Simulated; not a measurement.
**Ligand exchange: Cd(CH3)2 + C2H7ClGe → Cd(CH3)Cl + C3H10Ge**

Gas-phase species: Cd(CH3)2 (dimethylcadmium), singlet; C2H7ClGe `C[CH2][GeH2][Cl]`, singlet; Cd(CH3)Cl, singlet; C3H10Ge `C[CH2][GeH2][CH3]`, singlet. The partners trade CH3 for Cl: Cd–CH3 and Ge–Cl bonds give way to Cd–Cl and Ge–CH3.

Shapes, held fixed at every level: PBE0-D4/def2-TZVP. Flexible molecules stand in one conformer, not always the lowest. Programs: an electronic-structure code. Electronic energies: no zero-point or thermal term.

```tsv
level	kind	ΔE (kJ/mol)	less CCSD(T)/def2-TZVPP
HF/def2-TZVPP	Hartree–Fock	-82.9	-22.4
SPW92/def2-TZVPP	LDA	-54.0	+6.5
PBE-D4/def2-TZVPP	GGA	-56.6	+3.9
r2SCAN-D4/def2-TZVPP	meta-GGA	-63.0	-2.5
B3LYP-D4/def2-TZVPP	global hybrid	-61.8	-1.3
wB97M-V/def2-TZVPP	range-separated hybrid	-62.8	-2.3
CCSD/def2-SVP	coupled cluster or CI	-69.0	-8.5
CCSD(T)/def2-TZVPP	coupled cluster or CI	-60.5	0.0
```

The highest level, CCSD(T)/def2-TZVPP, gives ΔE = -60.5 kJ/mol; the levels span -82.9 to -54.0. The column of differences is taken from that level and isn't an error. No measured value is set beside it here. For atoms past krypton def2 sets carry core potentials with scalar relativity. Relativity is left out for Ge. Outer-core shells of Cd, Ge are correlated, in sets that cover them unevenly.

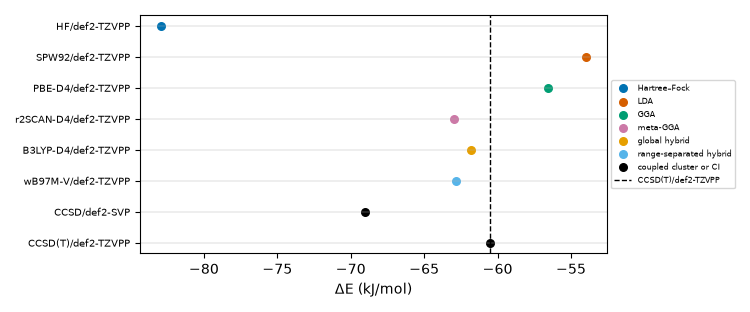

The values of the table, level by level.

Run times: 31 timed runs behind this (inputs of 6 to 14 atoms) needed 0.5 s to 2.5 min of wall time each (median 3.4 s), on 2 to 4 threads (processor not recorded). Of these: PBE-D4/def2-TZVPP single point (4 runs), 0.9 to 2.2 s each; PBE0-D4/def2-TZVP vibrational analysis (3 runs), 24 s to 2.5 min each. Each time covers all that its run computed. The program was a development build.
